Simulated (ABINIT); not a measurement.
Hubbard response calculation, with input and output: FeO (part 1 of 4)

FeO (P4₂/mmc, 4 atoms in the cell), computed with Kohn-Sham DFT of a periodic cell, LDA-PZ, DFT+U, JTH PAW LDA v2.0, spin-polarised (ABINIT 10.8.3).

The structure was built on a prototype by a generator; it need not be a known phase.

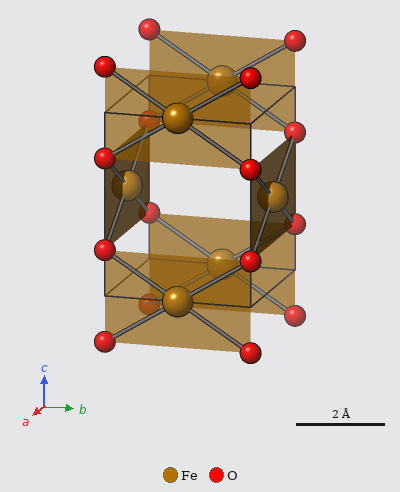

*The structure as given in the input (polyhedral view of the cell of the calculation, seen slightly off an axis; polyhedra are completed across the faces of the cell). An atom can appear more than once, as a periodic image.*

Summary:

| quantity | value |
| --- | --- |
| outcome | converged |
| space group (tolerance 0.01 Å) | P4₂/mmc (131) |
| electrons treated | 44 |
| free energy | −7651.2667 eV |
| Fermi energy | 4.903 eV |
| gap on the k-point mesh | none (metallic) |
| net moment of the cell | 7.44 μB |
| pressure | −15.64 GPa |
| largest force (length of the vector) | under 0.001 eV/Å |
| hardware | 1 thread of AMD EPYC (Zen 5), 32 GiB of memory available, shared host |
| wall time | 7.3 min |
| peak memory | 0.18 GiB |

Points of doubt noted for this run: cell small for linear response.

Input:
```
# Datasets
ndtset 3

# Pseudopotentials
pp_dirpath "./"
pseudos "Fe.LDA_PW-JTH.xml, O.LDA_PW-JTH.xml"

# Structure
acell 6.618540515 6.618540515 8.2400984399
rprim
     1.0000000000     0.0000000000     0.0000000000
     0.0000000000     1.0000000000     0.0000000000
     0.0000000000     0.0000000000     1.0000000000
ntypat 2
znucl 26 8
natom 4
typat 1 1 2 2
xred
            0.0            1/2            0.0
            1/2            0.0            1/2
            0.0            0.0            1/4
            0.0            0.0            3/4

# Plane-wave basis
ecut 26.0
pawecutdg 48.0

# k points
kptopt 2
ngkpt 4 4 3
nshiftk 1
shiftk 0.0 0.0 0.0

# Exchange and correlation
ixc -1009

# Bands and occupations
nband 28
occopt 3
tsmear 0.05 eV

# Spin
nsppol 2
spinat
     0.0000000000     0.0000000000     3.0000000000
     0.0000000000     0.0000000000     3.0000000000
     0.0000000000     0.0000000000     0.0000000000
     0.0000000000     0.0000000000     0.0000000000
nsym 1

# DFT+U
usepawu 1
lpawu 2 -1
upawu 2.0 0.0 eV
jpawu 0.0 0.0 eV
dmatpuopt 2

# SCF cycle
nstep 120
tolvrs 1.0e-9

# Output
prteig 0
prtebands 0
prtden 0
prtwf 0

# Linear response
irdwfk 1
macro_uj 1
pawujat 1
pawujv1 -0.1 eV
pawujv2 0.05 eV
pawujv3 0.1 eV
```

File gs.abi:
```
# Pseudopotentials
pp_dirpath "./"
pseudos "Fe.LDA_PW-JTH.xml, O.LDA_PW-JTH.xml"

# Structure
acell 6.618540515 6.618540515 8.2400984399
rprim
     1.0000000000     0.0000000000     0.0000000000
     0.0000000000     1.0000000000     0.0000000000
     0.0000000000     0.0000000000     1.0000000000
ntypat 2
znucl 26 8
natom 4
typat 1 1 2 2
xred
            0.0            1/2            0.0
            1/2            0.0            1/2
            0.0            0.0            1/4
            0.0            0.0            3/4

# Plane-wave basis
ecut 26.0
pawecutdg 48.0

# k points
kptopt 2
ngkpt 4 4 3
nshiftk 1
shiftk 0.0 0.0 0.0

# Exchange and correlation
ixc -1009

# Bands and occupations
nband 28
occopt 3
tsmear 0.05 eV

# Spin
nsppol 2
spinat
     0.0000000000     0.0000000000     3.0000000000
     0.0000000000     0.0000000000     3.0000000000
     0.0000000000     0.0000000000     0.0000000000
     0.0000000000     0.0000000000     0.0000000000
nsym 1

# DFT+U
usepawu 1
lpawu 2 -1
upawu 2.0 0.0 eV
jpawu 0.0 0.0 eV
dmatpuopt 2

# SCF cycle
nstep 120
tolvrs 1.0e-9

# Output
prteig 0
prtebands 0
prtden 0
```

Launch command:
```bash
abinit gs.abi > log 2>&1
ln -s gso_WFK runi_DS1_WFK
ln -s gso_WFK runi_DS2_WFK
ln -s gso_WFK runi_DS3_WFK
abinit run.abi > log 2>&1
lruj runo_DS1_LRUJ.nc runo_DS2_LRUJ.nc runo_DS3_LRUJ.nc > lruj.log 2>&1
```

Log:
```
.Version 10.8.3 of ABINIT
 DATASET    1 : space group P1 (#  1); Bravais aP (primitive triclinic)
================================================================================
 Values of the parameters that define the memory need for DATASET  1.
     intxc =       0    ionmov =       0      iscf =      17    lmnmax =      18
     lnmax =       6     mgfft =      40  mpssoang =       3    mqgrid =    3001
     natom =       4  nloc_mem =       2    nspden =       2   nspinor =       1
    nsppol =       2      nsym =       1    n1xccc =       1    ntypat =       2
    occopt =       3   xclevel =       1
       mpw =        2296          nfft =       40960          nkpt =          26
 PAW method is used; the additional fine FFT grid is defined by:
   mgfftf=        54    nfftf =    109350
================================================================================
================================================================================

 DATASET    2 : space group P1 (#  1); Bravais aP (primitive triclinic)
================================================================================
 Values of the parameters that define the memory need for DATASET  2.
     intxc =       0    ionmov =       0      iscf =      17    lmnmax =      18
     lnmax =       6     mgfft =      40  mpssoang =       3    mqgrid =    3001
     natom =       4  nloc_mem =       2    nspden =       2   nspinor =       1
    nsppol =       2      nsym =       1    n1xccc =       1    ntypat =       2
    occopt =       3   xclevel =       1
       mpw =        2296          nfft =       40960          nkpt =          26
 PAW method is used; the additional fine FFT grid is defined by:
   mgfftf=        54    nfftf =    109350
================================================================================
================================================================================

 DATASET    3 : space group P1 (#  1); Bravais aP (primitive triclinic)
================================================================================
 Values of the parameters that define the memory need for DATASET  3.
     intxc =       0    ionmov =       0      iscf =      17    lmnmax =      18
     lnmax =       6     mgfft =      40  mpssoang =       3    mqgrid =    3001
     natom =       4  nloc_mem =       2    nspden =       2   nspinor =       1
    nsppol =       2      nsym =       1    n1xccc =       1    ntypat =       2
    occopt =       3   xclevel =       1
       mpw =        2296          nfft =       40960          nkpt =          26
 PAW method is used; the additional fine FFT grid is defined by:
   mgfftf=        54    nfftf =    109350
================================================================================
================================================================================

--------------------------------------------------------------------------------
------------- Echo of variables that govern the present computation ------------
--------------------------------------------------------------------------------
 -outvars: echo values of preprocessed input variables --------
            acell      6.6185405150E+00  6.6185405150E+00  8.2400984399E+00 Bohr
              amu      5.58470000E+01  1.59994000E+01
         atvshift1      -0.00367   -0.00367   -0.00367   -0.00367   -0.00367
                        -0.00367   -0.00367   -0.00367   -0.00367   -0.00367
                         0.00000    0.00000    0.00000    0.00000    0.00000
                         0.00000    0.00000    0.00000    0.00000    0.00000
                         0.00000    0.00000    0.00000    0.00000    0.00000
                         0.00000    0.00000    0.00000    0.00000    0.00000
                         0.00000    0.00000    0.00000    0.00000    0.00000
                         0.00000    0.00000    0.00000    0.00000    0.00000
         atvshift2       0.00184    0.00184    0.00184    0.00184    0.00184
                         0.00184    0.00184    0.00184    0.00184    0.00184
                         0.00000    0.00000    0.00000    0.00000    0.00000
                         0.00000    0.00000    0.00000    0.00000    0.00000
                         0.00000    0.00000    0.00000    0.00000    0.00000
                         0.00000    0.00000    0.00000    0.00000    0.00000
                         0.00000    0.00000    0.00000    0.00000    0.00000
                         0.00000    0.00000    0.00000    0.00000    0.00000
         atvshift3       0.00367    0.00367    0.00367    0.00367    0.00367
                         0.00367    0.00367    0.00367    0.00367    0.00367
                         0.00000    0.00000    0.00000    0.00000    0.00000
                         0.00000    0.00000    0.00000    0.00000    0.00000
                         0.00000    0.00000    0.00000    0.00000    0.00000
                         0.00000    0.00000    0.00000    0.00000    0.00000
                         0.00000    0.00000    0.00000    0.00000    0.00000
                         0.00000    0.00000    0.00000    0.00000    0.00000
           diemix      4.50000000E-01
             ecut      2.60000000E+01 Hartree
           irdwfk           1
              ixc       -1009
           jdtset        1    2    3
           kptopt           2
         kptrlatt        4    0    0      0    4    0      0    0    3
          kptrlen      2.47202953E+01
            lpawu           2      -1
         macro_uj        1
            natom           4
            nband          28
        natvshift        5
           ndtset           3
            ngfft          32      32      40
          ngfftdg          45      45      54
             nkpt          26
           nspden           2
           nsppol           2
            nstep         120
             nsym           1
           ntypat           2
           occopt           3
        pawecutdg      4.80000000E+01 Hartree
           pawujv1    -3.6749322176E-03 Hartree
           pawujv2     1.8374661088E-03 Hartree
           pawujv3     3.6749322176E-03 Hartree
           prtden           0
        prtebands           0
           prteig           0
            prtwf           0
          spgroup           1
           spinat      0.0000000000E+00  0.0000000000E+00  3.0000000000E+00
                       0.0000000000E+00  0.0000000000E+00  3.0000000000E+00
                       0.0000000000E+00  0.0000000000E+00  0.0000000000E+00
                       0.0000000000E+00  0.0000000000E+00  0.0000000000E+00
           tolvrs      1.00000000E-09
           tsmear      1.83746611E-03 Hartree
            typat      1  1  2  2
            upawu      7.34986444E-02  0.00000000E+00 Hartree
          usepawu           1
           useylm           1
           xangst      0.0000000000E+00  1.7511904038E+00  0.0000000000E+00
                       1.7511904038E+00  0.0000000000E+00  2.1802361535E+00
                       0.0000000000E+00  0.0000000000E+00  1.0901180768E+00
                       0.0000000000E+00  0.0000000000E+00  3.2703542303E+00
            xcart      0.0000000000E+00  3.3092702575E+00  0.0000000000E+00
                       3.3092702575E+00  0.0000000000E+00  4.1200492200E+00
                       0.0000000000E+00  0.0000000000E+00  2.0600246100E+00
                       0.0000000000E+00  0.0000000000E+00  6.1800738299E+00
             xred      0.0000000000E+00  5.0000000000E-01  0.0000000000E+00
                       5.0000000000E-01  0.0000000000E+00  5.0000000000E-01
                       0.0000000000E+00  0.0000000000E+00  2.5000000000E-01
                       0.0000000000E+00  0.0000000000E+00  7.5000000000E-01
            znucl       26.00000    8.00000

================================================================================

 chkinp: Checking input parameters for consistency, jdtset=   1.

 chkinp: Checking input parameters for consistency, jdtset=   2.

 chkinp: Checking input parameters for consistency, jdtset=   3.

================================================================================
== DATASET  1 ==================================================================

--- !DatasetInfo
iteration_state: {dtset: 1, }
dimensions: {natom: 4, nkpt: 26, mband: 28, nsppol: 2, nspinor: 1, nspden: 2, mpw: 2296, }
cutoff_energies: {ecut:  26.0, pawecutdg:  48.0, }
electrons: {nelect:   4.40000000E+01, charge:   0.00000000E+00, occopt:   3.00000000E+00, tsmear:   1.83746611E-03, }
meta: {optdriver: 0, ionmov: 0, optcell: 0, iscf: 17, paral_kgb: 0, }
...

 Real(R)+Recip(G) space primitive vectors, cartesian coordinates (Bohr,Bohr^-1):
 R(1)=  6.6185405  0.0000000  0.0000000  G(1)=  0.1510907  0.0000000  0.0000000
 R(2)=  0.0000000  6.6185405  0.0000000  G(2)=  0.0000000  0.1510907  0.0000000
 R(3)=  0.0000000  0.0000000  8.2400984  G(3)=  0.0000000  0.0000000  0.1213578
 Unit cell volume ucvol=  3.6095816E+02 bohr^3
 Angles (23,13,12)=  9.00000000E+01  9.00000000E+01  9.00000000E+01 degrees

 Coarse grid specifications (used for wave-functions):

 getcut: wavevector=  0.0000  0.0000  0.0000  ngfft=  32  32  40
         ecut(hartree)=     26.000   => boxcut(ratio)=   2.10638

 Fine grid specifications (used for densities):

 getcut: wavevector=  0.0000  0.0000  0.0000  ngfft=  45  45  54
         ecut(hartree)=     48.000   => boxcut(ratio)=   2.10124

--- Pseudopotential description ------------------------------------------------
- pspini: atom type   1  psp file is ./Fe.LDA_PW-JTH.xml
 Pseudopotential format is: paw10
 basis_size (lnmax)=  6 (lmn_size= 18), orbitals=   0   0   1   1   2   2
 Spheres core radius: rc_sph= 2.11531574
 Shapefunction is SIN type: shapef(r)=[sin(pi*r/rshp)/(pi*r/rshp)]**2
 Radius for shape functions =  1.80687083
 Compensation charge density is not taken into account in XC energy/potential

- pspini: atom type   2  psp file is ./O.LDA_PW-JTH.xml
 Pseudopotential format is: paw10
 basis_size (lnmax)=  4 (lmn_size=  8), orbitals=   0   0   1   1
 Spheres core radius: rc_sph= 1.41465230
 Shapefunction is SIN type: shapef(r)=[sin(pi*r/rshp)/(pi*r/rshp)]**2
 Radius for shape functions =  1.20231231
 Compensation charge density is not taken into account in XC energy/potential

   3.07773027E+03                                ecore*ucvol(ha*bohr**3)
--------------------------------------------------------------------------------

-inwffil : will read wavefunctions from disk file runi_DS1_WFK

 ******************************************
 DFT+U Method used: FLL
 ******************************************

================================================================================

--- !BeginCycle
iteration_state: {dtset: 1, }
solver: {iscf: 17, nstep: 120, nline: 4, wfoptalg: 10, }
tolerances: {tolvrs: 1.00E-09, }
...

     iter   Etot(hartree)      deltaE(h)  residm     nres2   difmagsph maxmagsph
 ETOT  1  -281.19984225579    -2.812E+02 5.856E-05 1.471E-01 3.576E+00 3.576E+00
 ETOT  2  -281.20146801123    -1.626E-03 6.097E-05 2.351E+00 2.180E-01 3.695E+00
 ETOT  3  -281.19969973699     1.768E-03 8.960E-04 2.584E-02 1.992E-01 3.562E+00
 ETOT  4  -281.19974129092    -4.155E-05 7.144E-05 1.645E-02 7.446E-03 3.555E+00
 ETOT  5  -281.19973055508     1.074E-05 5.097E-05 5.525E-04 1.834E-02 3.537E+00
 ETOT  6  -281.19973144533    -8.903E-07 6.141E-05 1.157E-04 3.646E-03 3.540E+00
 ETOT  7  -281.19973159729    -1.520E-07 5.324E-05 4.455E-05 2.295E-04 3.540E+00
 ETOT  8  -281.19973179776    -2.005E-07 5.928E-05 3.033E-05 1.047E-04 3.540E+00
 ETOT  9  -281.19973186091    -6.315E-08 5.158E-05 2.968E-05 7.579E-05 3.540E+00
 ETOT 10  -281.19973192919    -6.828E-08 5.651E-05 3.015E-06 5.031E-04 3.540E+00
 ETOT 11  -281.19973199269    -6.350E-08 4.831E-05 9.679E-06 5.292E-04 3.540E+00
 ETOT 12  -281.19973204090    -4.821E-08 5.154E-05 6.464E-06 1.381E-04 3.540E+00
 ETOT 13  -281.19973206964    -2.874E-08 4.358E-05 1.040E-06 1.345E-04 3.540E+00
 ETOT 14  -281.19973208795    -1.831E-08 4.584E-05 3.813E-07 1.388E-04 3.540E+00
 ETOT 15  -281.19973209373    -5.781E-09 3.902E-05 2.075E-06 1.406E-04 3.540E+00
 ETOT 16  -281.19973209555    -1.818E-09 4.030E-05 3.204E-07 8.168E-05 3.540E+00
 ETOT 17  -281.19973209727    -1.725E-09 3.418E-05 1.168E-07 3.458E-05 3.540E+00
 ETOT 18  -281.19973209946    -2.181E-09 3.480E-05 2.464E-07 1.326E-04 3.540E+00
 ETOT 19  -281.19973209982    -3.649E-10 2.956E-05 3.718E-08 4.739E-05 3.540E+00
 ETOT 20  -281.19973210002    -2.015E-10 2.961E-05 2.074E-08 3.693E-06 3.540E+00
 ETOT 21  -281.19973210009    -6.565E-11 2.520E-05 5.854E-09 1.877E-05 3.540E+00
 ETOT 22  -281.19973210017    -8.242E-11 2.485E-05 9.863E-09 2.323E-05 3.540E+00
 ETOT 23  -281.19973210018    -1.495E-11 2.120E-05 8.798E-10 1.247E-05 3.540E+00

 At SCF step   23       nres2   =  8.80E-10 < tolvrs=  1.00E-09 =>converged.

 Cartesian components of stress tensor (hartree/bohr^3)
  sigma(1 1)=  9.94541104E-04  sigma(3 2)= -4.74683551E-13
  sigma(2 2)=  9.91131559E-04  sigma(3 1)= -1.85481985E-11
  sigma(3 3)= -3.88721407E-04  sigma(2 1)= -3.13479228E-11

--- !ResultsGS
iteration_state: {dtset: 1, }
comment   : Summary of ground state results
lattice_vectors:
- [  6.6185405,   0.0000000,   0.0000000, ]
- [  0.0000000,   6.6185405,   0.0000000, ]
- [  0.0000000,   0.0000000,   8.2400984, ]
lattice_lengths: [   6.61854,    6.61854,    8.24010, ]
lattice_angles: [ 90.000,  90.000,  90.000, ] # degrees, (23, 13, 12)
lattice_volume:   3.6095816E+02
convergence: {deltae: -1.495E-11, res2:  8.798E-10, residm:  2.120E-05, diffor: null, }
etotal    :  -2.81199732E+02
entropy   :   0.00000000E+00
fermie    :   1.79574279E-01
cartesian_stress_tensor: # hartree/bohr^3
- [  9.94541104E-04,  -3.13479228E-11,  -1.85481985E-11, ]
- [ -3.13479228E-11,   9.91131559E-04,  -4.74683551E-13, ]
- [ -1.85481985E-11,  -4.74683551E-13,  -3.88721407E-04, ]
pressure_GPa:  -1.5661E+01
xred      :
- [  0.0000E+00,   5.0000E-01,   0.0000E+00, Fe]
- [  5.0000E-01,   0.0000E+00,   5.0000E-01, Fe]
- [  0.0000E+00,   0.0000E+00,   2.5000E-01,  O]
- [  0.0000E+00,   0.0000E+00,   7.5000E-01,  O]
cartesian_forces: # hartree/bohr
- [ -1.49092121E-09,   2.65339487E-09,   5.11256882E-10, ]
- [ -2.07844865E-09,  -9.71335935E-10,   1.06345992E-10, ]
- [  1.35094293E-09,  -8.77389626E-10,  -5.31882975E-06, ]
- [  2.21842693E-09,  -8.04669312E-10,   5.31821215E-06, ]
force_length_stats: {min:   2.29668277E-09, max:   5.31883000E-06, mean:   2.66060639E-06, }
...

 Integrated electronic and magnetization densities in atomic spheres:
 ------------------------------------------------------------------------------------------------------------
 Radius=ratsph(iatom), smearing ratsm=  0.0000. Diff(up-dn)=approximate z local magnetic moment.
    Atom    Radius    up_density   dn_density  Total(up+dn)  Diff(up-dn)
    1 Fe   2.11532     8.807613     5.282138     14.089752     3.525475
    2 Fe   2.11532     8.810322     5.270021     14.080343     3.540300
    3  O   1.41465     2.301524     2.184208      4.485732     0.117316
    4  O   1.41465     2.301524     2.184208      4.485732     0.117316
```
